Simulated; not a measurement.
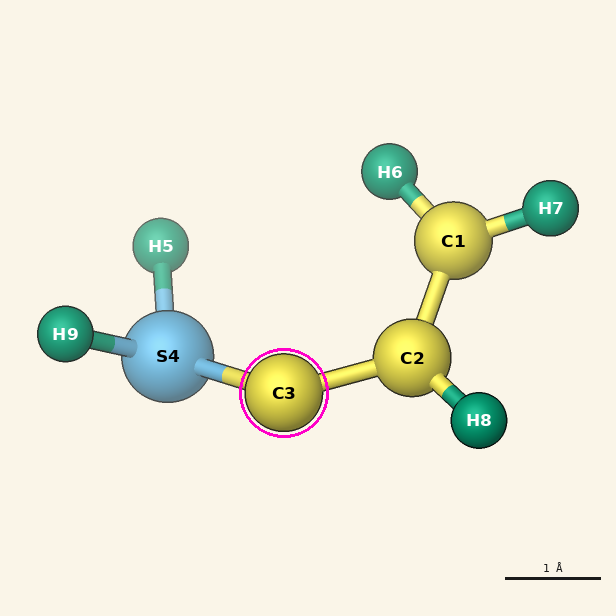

Orthographic view. Depth is shown by fading: the farther an atom, the more it takes the colour of the background. The species has charge +1 and is a spin singlet. The geometry was computed by an optimisation with PBE-D4/def2-SVP. No frequency run is at hand to confirm it as a minimum.

**Name the neighbours of the circled atom.**

The circled atom is C3; it is bonded to C2, S4.

**What is the shortest path along bonds from the circled atom to H7?**

C3–C2–C1–H7, 3 bonds; through space the two are 3.44 Å apart.

**Which atom is farthest from the viewer?**

H5, 1.4 Å behind the mean position.

**Which two atoms are farthest apart in space?**

H7 and H9, 5.30 Å.

Run time: the run behind this (9 atoms in its input) took 17 s on 2 threads of Arm Neoverse V2. The host was shared, and the program was a development build.
